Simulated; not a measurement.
**Run report: WH8SO4, geometry relaxation (part 1 of 2)**

The run: geometry relaxation of WH8SO4. Method and program: RHF/def2-SVP.

The input holds or restrains some coordinates. It belongs to a series of runs on one base structure; here: pulled along the bonds that form and break, towards end A. Figures and captions count atoms from 1; the log counts them from 0 in places.

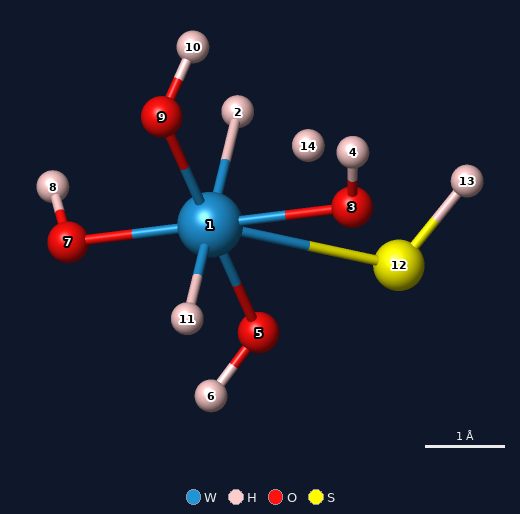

**Figure 1.** The structure as given in the input (ball-and-stick view, seen at a tilt; atoms are numbered from 1 in the order of the input). Sticks mark near contacts. Bond lengths as drawn: H–O 1.01 Å, H–S 1.40 Å, H–W 1.72 to 2.07 Å, O–W 1.94 Å and S–W 2.72 Å.

### The input
```yaml
crystal:
  periodic: [false, false, false]
  atoms:
    - { symbol: W, position_ang: [0.0, 0.0, 0.0] }
    - { symbol: H, position_ang: [0.0, 0.0, 2.07] }
    - { symbol: O, position_ang: [1.94, 0.0, 0.0] }
    - { symbol: H, position_ang: [2.2771, -0.9519, -0.0197] }
    - { symbol: O, position_ang: [0.0, 1.94, 0.0] }
    - { symbol: H, position_ang: [-0.6343, 2.2771, -0.71] }
    - { symbol: O, position_ang: [-1.94, 0.0, 0.0] }
    - { symbol: H, position_ang: [-2.2771, -0.1263, 0.9437] }
    - { symbol: O, position_ang: [0.0, -1.94, 0.0] }
    - { symbol: H, position_ang: [0.3816, -2.2771, 0.8723] }
    - { symbol: H, position_ang: [0.0, 0.0, -1.72] }
    - { symbol: S, position_ang: [1.7875, 1.8621, 0.8577] }
    - { symbol: H, position_ang: [2.8002, 1.2341, 1.5926] }
    - { symbol: H, position_ang: [0.7102, 0.7399, 2.0854] }
basis:
  gaussian: { orbitals: def2-SVP }
hamiltonian:
  xc: hf
relax:
  f_tol: 0.15
  max_steps: 25
  restrain:
    - { distance: [0, 11], at: 3.62, k: 30.0 }
    - { distance: [13, 1], at: 1.86, k: 30.0 }
    - { distance: [0, 1], at: 1.72, k: 30.0 }
    - { distance: [13, 11], at: 1.4, k: 30.0 }
```

Command:
```bash
dft run input.yaml --threads 4 --pin off --max-ram 5120MiB --backend cpu --events-out ev --progress --plain --runs-dir out
```

### What the program printed
```
The last accepted step is kept in [file] (removed where the run ends without a failure and the disk answers)
Engine: dft, aarch64-unknown-linux-gnu
Functional definition: HF
  exchange = exact_x
  correlation = 0
1531 factors; integrals over basis functions are off by at most 2.8e-4 eV
mean field evaluation 1: about -20865.7652 eV, gradient 8.0e1 eV
mean field evaluation 2: about -20866.0876 eV, gradient 8.0e1 eV
mean field evaluation 4: about -20878.4713 eV, gradient 2.6e1 eV
mean field evaluation 8: about -20880.7008 eV, gradient 3.0e0 eV
mean field evaluation 16: about -20880.9407 eV, gradient 2.7e-1 eV
mean field evaluation 32: about -20880.3986 eV, gradient 2.0e0 eV
mean field evaluation 64: about -20879.4927 eV, gradient 2.4e0 eV
mean field evaluation 96: about -20879.5293 eV, gradient 1.2e0 eV
mean field evaluation 128: about -20879.5968 eV, gradient 3.3e0 eV
mean field evaluation 160: about -20880.9022 eV, gradient 1.8e0 eV
mean field -20880.94326688 eV, -767.3605114462 hartree, gradient 1.7e-5 eV, S^2 0.000000; 0 other end points of the search recorded, 0 dependent functions left out
the calculation of the forces begins
reference -20880.94326688 eV, -767.3605114462 hartree; 35, 35 occupied and 111, 111 virtual orbitals, 1531 factors
relax step   1: F+E_penalty+E_count = -20880.94326688 eV  Δ(F+E_penalty+E_count) = +0.000e0 eV  max|allowed force component| = 5.518e0 eV/Å  E_restraint = 29.50478963 eV  max|allowed force component, restraints' pulls added| = 2.559e1 eV/Å  Δτ_max = 0.0000 Å  (219 SCF iters, accepted)
  distance W 0 - S 11 = 2.7200 Å
  distance H 13 - H 1 = 1.0257 Å
  distance W 0 - H 1 = 2.0700 Å
  distance H 13 - S 11 = 1.9817 Å
these checks for a lower state are left out or cut short: starts, cluster_reference, orbital_swaps, neighbouring_geometries, increment
1531 factors; integrals over basis functions are off by at most 5.6e-4 eV
mean field -20881.39647030 eV, -767.3771663646 hartree, gradient 1.9e-5 eV, S^2 0.000000; 0 other end points of the search recorded, 0 dependent functions left out
[... from here on the field's lines of each further geometry are left out, up to the last ...]
relax step   2: F+E_penalty+E_count = -20881.39647030 eV  Δ(F+E_penalty+E_count) = -4.532e-1 eV  max|allowed force component| = 6.326e0 eV/Å  E_restraint = 14.41132774 eV  max|allowed force component, restraints' pulls added| = 1.996e1 eV/Å  Δτ_max = 0.1949 Å  (92 SCF iters, accepted)
relax step   3: F+E_penalty+E_count = -20883.38707199 eV  Δ(F+E_penalty+E_count) = -1.991e0 eV  max|allowed force component| = 5.047e0 eV/Å  E_restraint = 5.60461812 eV  max|allowed force component, restraints' pulls added| = 1.314e1 eV/Å  Δτ_max = 0.1949 Å  (66 SCF iters, accepted)
relax step   4: F+E_penalty+E_count = -20885.13109694 eV  Δ(F+E_penalty+E_count) = -1.744e0 eV  max|allowed force component| = 4.982e0 eV/Å  E_restraint = 1.40971298 eV  max|allowed force component, restraints' pulls added| = 6.974e0 eV/Å  Δτ_max = 0.1949 Å  (58 SCF iters, accepted)
relax step   5: F+E_penalty+E_count = -20886.45250202 eV  Δ(F+E_penalty+E_count) = -1.321e0 eV  max|allowed force component| = 3.010e0 eV/Å  E_restraint = 0.21600928 eV  max|allowed force component, restraints' pulls added| = 3.218e0 eV/Å  Δτ_max = 0.1949 Å  (53 SCF iters, accepted)
relax step   6: F+E_penalty+E_count = -20887.39412385 eV  Δ(F+E_penalty+E_count) = -9.416e-1 eV  max|allowed force component| = 1.905e0 eV/Å  E_restraint = 0.05305672 eV  max|allowed force component, restraints' pulls added| = 8.597e-1 eV/Å  Δτ_max = 0.1947 Å  (52 SCF iters, accepted)
relax step   7: F+E_penalty+E_count = -20887.78566300 eV  Δ(F+E_penalty+E_count) = -3.915e-1 eV  max|allowed force component| = 1.585e0 eV/Å  E_restraint = 0.05205215 eV  max|allowed force component, restraints' pulls added| = 1.067e0 eV/Å  Δτ_max = 0.2000 Å  (50 SCF iters, accepted)
relax step   8: F+E_penalty+E_count = -20888.03283603 eV  Δ(F+E_penalty+E_count) = -2.472e-1 eV  max|allowed force component| = 1.262e0 eV/Å  E_restraint = 0.05046056 eV  max|allowed force component, restraints' pulls added| = 7.149e-1 eV/Å  Δτ_max = 0.1997 Å  (50 SCF iters, accepted)
relax step   9: F+E_penalty+E_count = -20888.22388113 eV  Δ(F+E_penalty+E_count) = -1.910e-1 eV  max|allowed force component| = 1.229e0 eV/Å  E_restraint = 0.03913732 eV  max|allowed force component, restraints' pulls added| = 7.239e-1 eV/Å  Δτ_max = 0.1957 Å  (49 SCF iters, accepted)
relax step  10: F+E_penalty+E_count = -20888.42853319 eV  Δ(F+E_penalty+E_count) = -2.047e-1 eV  max|allowed force component| = 9.426e-1 eV/Å  E_restraint = 0.02990113 eV  max|allowed force component, restraints' pulls added| = 6.555e-1 eV/Å  Δτ_max = 0.1999 Å  (49 SCF iters, accepted)
relax step  11: F+E_penalty+E_count = -20888.60182227 eV  Δ(F+E_penalty+E_count) = -1.733e-1 eV  max|allowed force component| = 1.237e0 eV/Å  E_restraint = 0.04122554 eV  max|allowed force component, restraints' pulls added| = 1.237e0 eV/Å  Δτ_max = 0.1938 Å  (48 SCF iters, accepted)
relax step  12: F+E_penalty+E_count = -20888.68564704 eV  Δ(F+E_penalty+E_count) = -8.382e-2 eV  max|allowed force component| = 1.225e0 eV/Å  E_restraint = 0.02940656 eV  max|allowed force component, restraints' pulls added| = 1.357e0 eV/Å  Δτ_max = 0.1945 Å  (48 SCF iters, accepted)
relax step  13: F+E_penalty+E_count = -20888.75673821 eV  Δ(F+E_penalty+E_count) = -7.109e-2 eV  max|allowed force component| = 9.530e-1 eV/Å  E_restraint = 0.02112851 eV  max|allowed force component, restraints' pulls added| = 4.854e-1 eV/Å  Δτ_max = 0.1934 Å  (43 SCF iters, accepted)
relax step  14: F+E_penalty+E_count = -20888.80025179 eV  Δ(F+E_penalty+E_count) = -4.351e-2 eV  max|allowed force component| = 1.061e0 eV/Å  E_restraint = 0.01373034 eV  max|allowed force component, restraints' pulls added| = 6.826e-1 eV/Å  Δτ_max = 0.1969 Å  (44 SCF iters, accepted)
relax step  15: F+E_penalty+E_count = -20888.87429794 eV  Δ(F+E_penalty+E_count) = -7.405e-2 eV  max|allowed force component| = 1.116e0 eV/Å  E_restraint = 0.01347288 eV  max|allowed force component, restraints' pulls added| = 4.517e-1 eV/Å  Δτ_max = 0.2000 Å  (42 SCF iters, accepted)
relax step  16: F+E_penalty+E_count = -20888.93354520 eV  Δ(F+E_penalty+E_count) = -5.925e-2 eV  max|allowed force component| = 1.141e0 eV/Å  E_restraint = 0.01215003 eV  max|allowed force component, restraints' pulls added| = 8.157e-1 eV/Å  Δτ_max = 0.1974 Å  (44 SCF iters, accepted)
relax step  17: F+E_penalty+E_count = -20889.00790752 eV  Δ(F+E_penalty+E_count) = -7.436e-2 eV  max|allowed force component| = 1.139e0 eV/Å  E_restraint = 0.01438158 eV  max|allowed force component, restraints' pulls added| = 5.922e-1 eV/Å  Δτ_max = 0.2000 Å  (43 SCF iters, accepted)
relax step  18: F+E_penalty+E_count = -20889.05576433 eV  Δ(F+E_penalty+E_count) = -4.786e-2 eV  max|allowed force component| = 1.281e0 eV/Å  E_restraint = 0.01110929 eV  max|allowed force component, restraints' pulls added| = 5.154e-1 eV/Å  Δτ_max = 0.1920 Å  (44 SCF iters, accepted)
relax step  19: F+E_penalty+E_count = -20889.09679435 eV  Δ(F+E_penalty+E_count) = -4.103e-2 eV  max|allowed force component| = 1.211e0 eV/Å  E_restraint = 0.01342874 eV  max|allowed force component, restraints' pulls added| = 6.002e-1 eV/Å  Δτ_max = 0.2000 Å  (43 SCF iters, accepted)
relax step  20: F+E_penalty+E_count = -20889.10388898 eV  Δ(F+E_penalty+E_count) = -7.095e-3 eV  max|allowed force component| = 1.317e0 eV/Å  E_restraint = 0.01093372 eV  max|allowed force component, restraints' pulls added| = 7.742e-1 eV/Å  Δτ_max = 0.1719 Å  (44 SCF iters, accepted)
relax step  21: F+E_penalty+E_count = -20889.12706672 eV  Δ(F+E_penalty+E_count) = -2.318e-2 eV  max|allowed force component| = 1.372e0 eV/Å  E_restraint = 0.01176849 eV  max|allowed force component, restraints' pulls added| = 4.554e-1 eV/Å  Δτ_max = 0.2000 Å  (43 SCF iters, accepted)
relax step  22: F+E_penalty+E_count = -20889.14582355 eV  Δ(F+E_penalty+E_count) = -1.876e-2 eV  max|allowed force component| = 1.112e0 eV/Å  E_restraint = 0.01631316 eV  max|allowed force component, restraints' pulls added| = 4.101e-1 eV/Å  Δτ_max = 0.1188 Å  (43 SCF iters, accepted)
the calculation of the forces begins
reference -20889.15197045 eV, -767.6621757384 hartree; 35, 35 occupied and 111, 111 virtual orbitals, 1531 factors
relax step  23: F+E_penalty+E_count = -20889.15197045 eV  Δ(F+E_penalty+E_count) = -6.147e-3 eV  max|allowed force component| = 1.061e0 eV/Å  E_restraint = 0.01780734 eV  max|allowed force component, restraints' pulls added| = 1.377e-1 eV/Å  Δτ_max = 0.0253 Å  (46 SCF iters, accepted)
  distance W 0 - S 11 = 3.6284 Å
  distance H 13 - H 1 = 1.8677 Å
  distance W 0 - H 1 = 1.7147 Å
  distance H 13 - S 11 = 1.3679 Å
1531 factors; integrals over basis functions are off by at most 1.3e-3 eV
mean field evaluation 384: about -20889.1516 eV, gradient 2.9e-1 eV
```

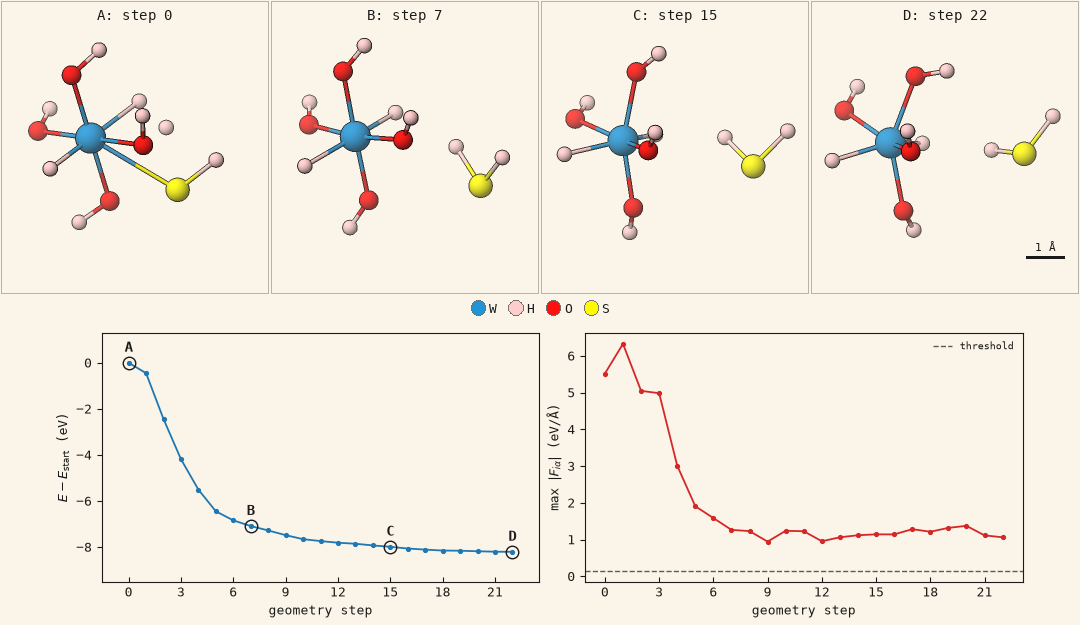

**Figure 2.** Frames of the restrained relaxation (ball-and-stick view, seen at a tilt) above the curves, on which the letters mark them (the first geometry is step 0 here and step 1 in the log).

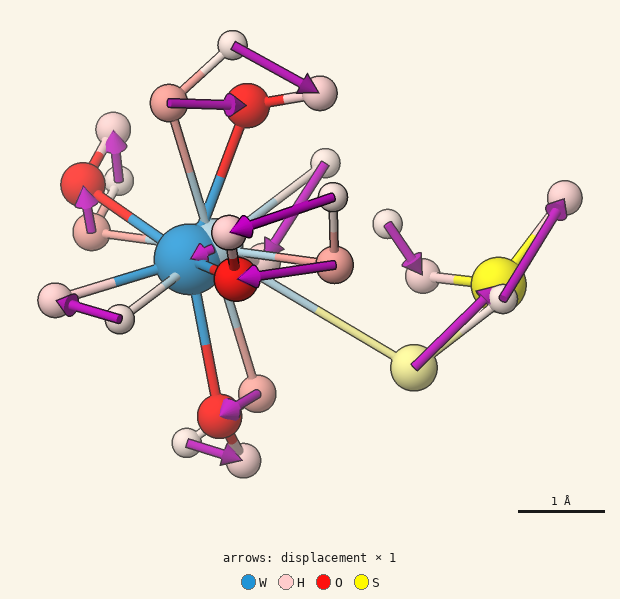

**Figure 3.** Start (faint) and end (solid) with the displacements as pink arrows, at true length (ball-and-stick view, seen at a tilt). The two geometries are laid on each other by the best rigid fit. Over 22 geometry steps the energy falls by 8.209 eV. Largest force component: 5.5 eV/Å at the start, 1.1 eV/Å at the end. H13 moves most after the best rigid fit: 1.77 Å. By element the largest moves are H 1.77 Å, S 1.39 Å, O 1.29 Å, W 0.32 Å. Distances before and after: W1–S12 2.720 → 3.628 Å, S12–H14 1.982 → 1.368 Å, W1–H2 2.070 → 1.715 Å, O3–H4 1.010 → 0.944 Å. New bonds form: S12–H14 (1.98 → 1.37 Å). Bonds break: W1–S12 (2.72 → 3.63 Å). Among the angles that change: H2–W1–H11 180.0° → 131.8°, H2–W1–O3 90.0° → 132.6°, O9–W1–H11 90.0° → 124.7°. (Atoms are counted from 1 in the order of the input.)

```
mean field -20889.15197045 eV, -767.6621757384 hartree, gradient 1.4e-5 eV, S^2 0.000000; 1 other end points of the search recorded, 0 dependent functions left out
the calculation of the forces begins
reference -20889.15197045 eV, -767.6621757384 hartree; 35, 35 occupied and 111, 111 virtual orbitals, 1531 factors
Total energy: -20889.15197045 eV, -767.6621757384 hartree
Atom 0 at    -0.137120    -0.028485    -0.273947 Å, force    -0.274205    -0.060344    -0.155006 eV/Å
Atom 1 at    -0.483659     0.888430     1.132927 Å, force    -0.173030    -0.132119    -0.281610 eV/Å
Atom 2 at     1.481956    -0.472658    -1.145842 Å, force     0.020393    -0.034556    -0.005530 eV/Å
Atom 3 at     1.877423    -1.297669    -1.379731 Å, force    -0.011247     0.007009     0.012241 eV/Å
Atom 4 at     0.139873     1.729940    -0.866485 Å, force    -0.009906     0.046945     0.061788 eV/Å
Atom 5 at    -0.095867     2.575742    -0.520446 Å, force     0.009143    -0.009093    -0.008025 eV/Å
Atom 6 at    -1.918563    -0.600537     0.129884 Å, force    -0.007769    -0.037729     0.076989 eV/Å
Atom 7 at    -2.118760    -0.779141     1.038597 Å, force     0.011955     0.003994    -0.042531 eV/Å
Atom 8 at     0.306863    -1.433606     0.956139 Å, force     0.047021     0.007231     0.001834 eV/Å
Atom 9 at     1.188450    -1.493888     1.296761 Å, force    -0.038304    -0.002012    -0.000358 eV/Å
Atom 10 at    -0.988001    -0.246212    -1.708263 Å, force     0.026279     0.001143     0.017275 eV/Å
Atom 11 at     2.318931     1.414539     1.973379 Å, force    -0.646250     0.141757     0.375546 eV/Å
Atom 12 at     2.509422     0.964759     3.220479 Å, force    -0.015079     0.030818    -0.107734 eV/Å
Atom 13 at     0.964252     1.536685     2.118548 Å, force     1.060999     0.036956     0.055121 eV/Å
Dipole moment:     0.284836    -0.000742     0.560602 e Å
```

### Trajectory as extended XYZ (Å, eV, eV/Å), 23 frames, from step=1 to step=23
```
14
Properties=species:S:1:pos:R:3:forces:R:3 step=1 energy=-20880.94327
W     0.0000    0.0000    0.0000   -1.3288   0.1037  -1.1805
H     0.0000    0.0000    2.0700    2.1580   1.7199   0.9852
O     1.9400    0.0000    0.0000    1.4764  -5.4821  -1.2240
H     2.2771   -0.9519   -0.0197   -0.1894   2.4994  -0.2657
O     0.0000    1.9400    0.0000   -5.5177   2.5992  -4.5505
H    -0.6343    2.2771   -0.7100    1.9041  -0.3235   1.6790
O    -1.9400    0.0000    0.0000    0.1000   0.1226   3.7437
H    -2.2771   -0.1263    0.9437    0.3267   0.3559  -2.8987
O     0.0000   -1.9400    0.0000    2.0582  -1.3444   3.1795
H     0.3816   -2.2771    0.8723   -1.3159   0.3137  -2.6623
H     0.0000    0.0000   -1.7200    0.0051  -0.1093   0.5113
S     1.7875    1.8621    0.8577    3.3864   1.2618   4.1379
H     2.8002    1.2341    1.5926   -0.2515   0.6317  -0.8274
H     0.7102    0.7399    2.0854   -2.8115  -2.3488  -0.6273
14
Properties=species:S:1:pos:R:3:forces:R:3 step=2 energy=-20881.39647
W    -0.0887   -0.0837    0.0075    3.7533   4.6089   0.7482
H    -0.0733   -0.0812    2.0013    0.2510  -0.2965  -0.1729
O     1.9304   -0.0221   -0.0008   -1.3052  -6.3259  -1.5789
H     2.2797   -0.9421   -0.0234   -0.1279   1.4964  -0.5262
O    -0.0198    1.9393   -0.0178   -4.5164  -1.2094  -3.4288
H    -0.6272    2.2799   -0.7062    0.8409   0.0481   1.0373
O    -1.9519    0.0011    0.0187   -0.1505  -0.1932   1.8586
H    -2.2798   -0.1251    0.9326   -0.2429   0.2274  -1.4399
O     0.0099   -1.9619    0.0138    0.9470  -0.5755   1.6744
H     0.3761   -2.2798    0.8629   -0.6902  -0.2033  -1.3983
H    -0.0008   -0.0018   -1.7150   -0.4066  -0.4922   0.0821
S     1.8435    1.9288    0.9845    0.6391   1.2427   5.3731
H     2.8132    1.2322    1.5969    0.5425   0.3837   0.0171
H     0.8339    0.8741    2.0171    0.4660   1.2887  -2.2458
14
Properties=species:S:1:pos:R:3:forces:R:3 step=3 energy=-20883.38707
W    -0.1296   -0.1236    0.0295    5.0467   4.7183  -0.9193
H    -0.1437   -0.1616    1.9346   -0.3572  -0.4406  -0.5638
O     1.9059   -0.0777   -0.0177   -3.2347  -3.2215  -0.8448
H     2.2811   -0.9455   -0.0311    0.3639  -0.2242  -0.4683
O    -0.0523    1.9126   -0.0405   -2.7879  -3.0053  -1.7081
H    -0.6289    2.2821   -0.7022   -0.1176   0.2427   0.1965
O    -1.9511   -0.0029    0.0279   -0.8526  -0.4955   0.9614
H    -2.2846   -0.1232    0.9245   -0.5994   0.1433  -0.6124
O     0.0135   -1.9608    0.0233    0.0891  -0.4788   0.9783
H     0.3722   -2.2838    0.8545   -0.1703  -0.5640  -0.5606
H    -0.0078   -0.0094   -1.7162   -0.5074  -0.2446   0.0381
S     1.8892    2.0049    1.1255   -0.3683   0.4964   4.9599
H     2.8254    1.2331    1.6034    1.4034   0.0226   0.5274
H     0.9560    1.0135    1.9565    2.0924   3.0512  -1.9843
14
Properties=species:S:1:pos:R:3:forces:R:3 step=4 energy=-20885.13110
W    -0.1559   -0.1625    0.0048    4.5124   4.9822  -1.8507
H    -0.1764   -0.1909    1.8443   -0.1327  -0.0016   0.0411
O     1.8432   -0.1184   -0.0261   -2.9065  -1.5261  -0.2031
H     2.2832   -0.9510   -0.0388    0.3631  -0.2362  -0.2619
O    -0.0877    1.8479   -0.0600   -1.3696  -2.8933  -0.7933
H    -0.6369    2.2815   -0.6997   -0.1506   0.1281   0.1023
O    -1.9651   -0.0182    0.0330   -1.2969  -0.6891   0.6596
H    -2.2989   -0.1214    0.9226   -0.7839   0.1090  -0.2394
O     0.0048   -1.9706    0.0344   -0.1740  -1.3573   0.7252
H     0.3745   -2.2966    0.8512    0.0152  -0.7425  -0.2420
H    -0.0190   -0.0101   -1.7212   -0.4686  -0.1301  -0.4152
S     1.9569    2.0936    1.2852   -0.7023   0.1001   3.1203
H     2.8626    1.2302    1.6192    1.5957  -0.2197   0.4017
H     1.0598    1.1445    1.9231    1.4987   2.4764  -1.0447
14
Properties=species:S:1:pos:R:3:forces:R:3 step=5 energy=-20886.45250
W    -0.1568   -0.1607   -0.0441    2.6035   3.0102  -1.5229
H    -0.1568   -0.1601    1.7501   -0.0934   0.1866   0.5574
O     1.7768   -0.1502   -0.0241   -1.5182  -1.0643  -0.0818
H     2.2860   -0.9508   -0.0452    0.0662   0.2332  -0.0841
O    -0.1144    1.7782   -0.0813   -0.7044  -1.8041  -0.6656
H    -0.6417    2.2778   -0.6954    0.0401   0.0319   0.2753
O    -1.9926   -0.0509    0.0434   -0.5360  -0.7212   0.5085
H    -2.3338   -0.1187    0.9275   -0.7745   0.0300  -0.1140
O    -0.0127   -1.9951    0.0538   -0.3001  -0.6665   0.5586
H     0.3798   -2.3306    0.8514    0.0162  -0.6985  -0.1846
H    -0.0396   -0.0135   -1.7569   -0.4120  -0.0683  -0.9208
S     2.0248    2.1764    1.4481   -0.3655  -0.5618   2.0093
H     2.9239    1.2292    1.6275    0.8795   0.1703   0.0816
H     1.1023    1.2271    1.9172    1.0985   1.9226  -0.4169
```

Time and hardware: the run behind this (14 atoms in its input) took 49 s (wall time) on 4 threads of Arm Neoverse V2, with a peak memory of 0.44 GiB. The host was shared with other jobs. The program was a development build.
